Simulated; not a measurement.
# C4H4Mg: what the fields show

Input file:

```
crystal:
  periodic: [false, false, false]
  atoms:
    - {symbol: C, position_ang: [0.542058, -1.702969, -0.606767]}
    - {symbol: C, position_ang: [1.197542, -0.608177, -1.080271]}
    - {symbol: C, position_ang: [-1.893321, -0.912341, -0.767312]}
    - {symbol: C, position_ang: [-0.958184, -1.850591, -0.454839]}
    - {symbol: Mg, position_ang: [-0.522090, 0.506140, -1.413400]}
    - {symbol: H, position_ang: [1.103502, -2.605280, -0.285225]}
    - {symbol: H, position_ang: [2.296087, -0.617417, -1.145131]}
    - {symbol: H, position_ang: [-2.960019, -1.134622, -0.612887]}
    - {symbol: H, position_ang: [-1.259701, -2.837804, -0.045853]}
basis:
  gaussian:
    orbitals: def2-TZVPD
hamiltonian:
  xc: pbe0
output: {forces: true, orbitals: {seedname: orbitals}}
```

Launched as:

```sh
dft run input.yaml --threads 1 --pin off --max-ram 2610MiB --events-out events.jsonl --progress --plain --runs-dir runs
```

Geometry: PBE-D3(BJ)/def2-SVP.

These are results of an electronic-structure code, isolated molecule in a Gaussian basis; Kohn-Sham density functional theory, functional PBE0, not measurements.

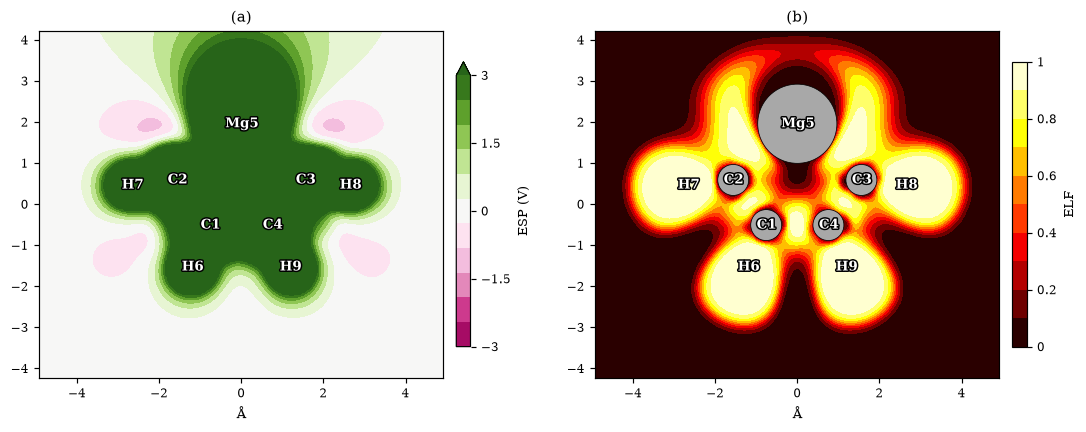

Figure 1. (a) electrostatic potential; (b) ELF on the molecular plane. Grey discs cover the atomic cores in the ELF map.

Question: Read the bonding off the picture.

Answer:
- The section cuts through C, Mg and H sites.
- C–C (1.36 Å): the ELF peaks at about 0.90 between the atoms: a covalent bond.
- C–Mg (2.08 Å): the ELF peaks at about 0.90 in the valence shell of C, 0.8 Å from its nucleus, and is about 0.65 at the midpoint.
- C–H (1.10 Å): the ELF climbs to about 1 towards the hydrogen, as it does in any bond to H; a covalent bond by its length.
- C–C (1.52 Å): the ELF peaks at about 0.95 between the atoms, as expected for a shared electron pair.
- Outside the dense part of the molecule the potential is most negative (−1.0 V) near C2 and C3.

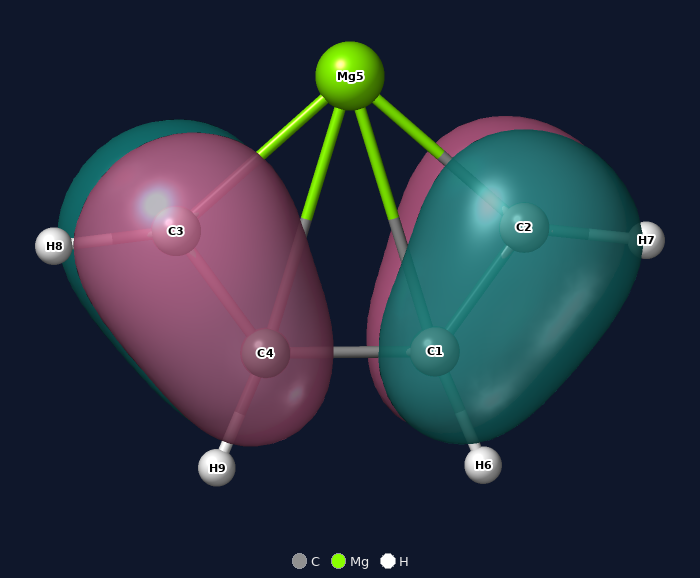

Figure 2. One frontier orbital at ±0.1 Å⁻³ᐟ² (teal and pink are the two phases), seen across its widest extent.

Question: Which orbital is it: HOMO or LUMO?

Answer: The HOMO, at −6.00 eV. By Hirshfeld shares it lies mainly on C2 (about 25 %), C3 (about 25 %), C1 (about 15 %) and C4 (about 15 %); it changes sign across the molecular plane (π type); π-bonding across C1–C2 and C3–C4; π-antibonding (a node) across C1–C4.

The run behind this (9 atoms in its input) took 27 s on one thread of Intel Xeon at 2.5 GHz (Skylake/Cascade Lake). The host was shared, so the time is rough. The program was a development build.
